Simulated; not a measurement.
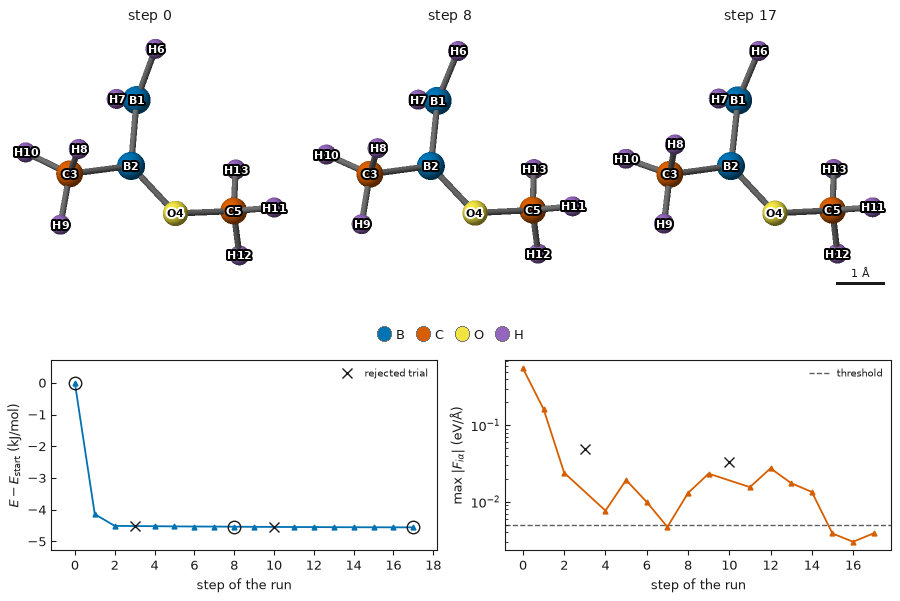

Frames of a relaxation of C$_{2}$H$_{8}$B$_{2}$O, marked on the history of the run. Style: ball-and-stick. Shown at a tilt.

The start comes from PBE-D4/def2-SVP.

Theory: RKS PBE0-D4/def2-TZVP. Set-up: force threshold 0.005 eV/Å; at most 150 steps.

What happens along the run?

Answer. After 15 accepted moves (17 points after the start) the energy has fallen by 4.55 kJ/mol. The largest force component goes from 0.56 to 0.0039 eV/Å. The line search rejected the trial steps at points 3, 10 of the run, counted from 0. The forces were under the threshold at step 7 (counted from 0), but the run went on from there. The atom that moves furthest after the best rigid fit is H10 (0.15 Å). Largest moves by element: H 0.15 Å, B 0.04 Å, C 0.03 Å, O 0.01 Å. Near-neighbour distances that change, for instance: B1–H6 1.222 → 1.201 Å, C5–H13 1.115 → 1.097 Å, C3–H8 1.113 → 1.097 Å, C3–H10 1.109 → 1.094 Å. From step 0 to 8: H6 moves most (0.07 Å), energy −4.53 kJ/mol. From step 8 to 17: H atoms move most (0.10 Å), energy −0.02 kJ/mol.

| step | E − E(0), kJ/mol | largest force component, eV/Å | note |
| --- | --- | --- | --- |
| 0 | 0.00 | 0.5571 |  |
| 1 | -4.14 | 0.1638 |  |
| 2 | -4.51 | 0.0240 |  |
| 3 | -4.51 | 0.0490 | rejected |
| 4 | -4.52 | 0.0077 |  |
| 5 | -4.52 | 0.0193 |  |
| 6 | -4.53 | 0.0100 |  |
| 7 | -4.53 | 0.0047 |  |
| 8 | -4.53 | 0.0130 |  |
| 9 | -4.54 | 0.0234 |  |
| 10 | -4.54 | 0.0331 | rejected |
| 11 | -4.54 | 0.0156 |  |
| 12 | -4.54 | 0.0275 |  |
| 13 | -4.55 | 0.0176 |  |
| 14 | -4.55 | 0.0135 |  |
| 15 | -4.55 | 0.0039 |  |
| 16 | -4.55 | 0.0030 |  |
| 17 | -4.55 | 0.0039 |  |

Timing: the PBE0-D4/def2-TZVP relaxation behind this (13 atoms in its input) needed 86 s on 4 threads of Arm Neoverse N1. Launch command: `dft run in.yaml --threads 4 --pin off --events-out ev --progress --plain --max-ram 10444MiB`. The host was shared with other jobs. The program was a development build.
